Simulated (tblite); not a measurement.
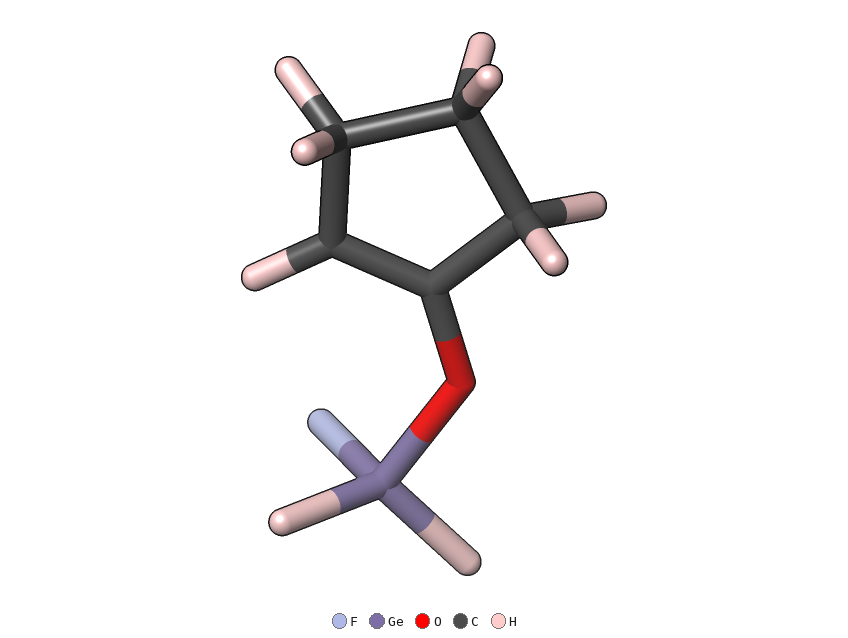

The geometry was computed by an optimisation with GFN2-xTB. A GFN2-xTB frequency run at this geometry shows a minimum.

Draw it as a skeletal formula.

SMILES: [F][GeH2][O]C1=CCCC1

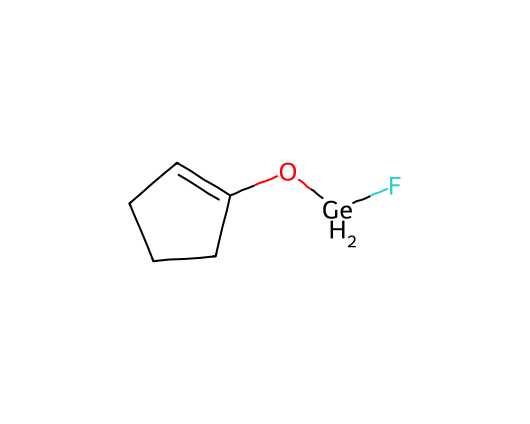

Run time: the GFN2-xTB harmonic vibrations run behind this (17 atoms in its input) took 1 s of wall time on one thread of Arm Neoverse N1, with a peak memory of 0.18 GiB. The host was shared with other jobs, which can slow a run.
